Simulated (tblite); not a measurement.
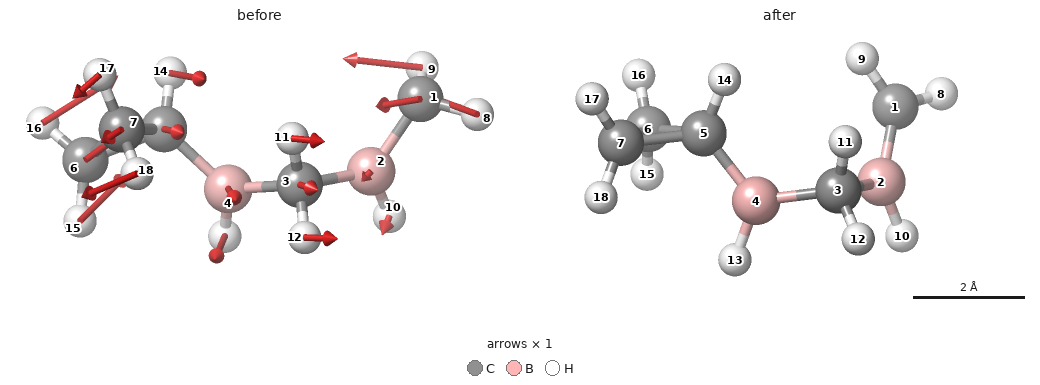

The structure of C₅H₁₁B₂ (multiplicity 2) before (left) and after (right) a relaxation, at one scale. The red arrows give the displacements, at their true length.

The picture is a ball-and-stick view, seen at a tilt.

Level of theory: GFN2-xTB geometry optimisation, gas phase (tblite 0.8.0). 

**Describe what moved and what it gained.**

The energy falls by 29.6 kcal/mol in 183 geometry steps. The largest move after the best rigid fit is that of H8, 2.07 Å. By element the largest moves are H 2.07 Å, C 1.16 Å, B 0.95 Å. Among the contacts that change: C1–B2 1.591 → 1.488 Å, C7–H18 1.120 → 1.079 Å, B4–C5 1.586 → 1.546 Å, C6–C7 1.521 → 1.481 Å. Bond angles that change, for instance: B2–C1–H9 109.1° → 123.8°, B2–C1–H8 110.4° → 123.5°, H15–C6–H16 122.7° → 113.7°. Groups turn about B4–C5 by about 85°, B2–C3 by about 25°, C3–B4 by about 25°.

Timing: the GFN2-xTB geometry optimisation behind this (18 atoms in its input) needed 0.91 s (wall time) on one thread of Arm Neoverse V2, with a peak memory of 0.18 GiB. The host was shared with other jobs.
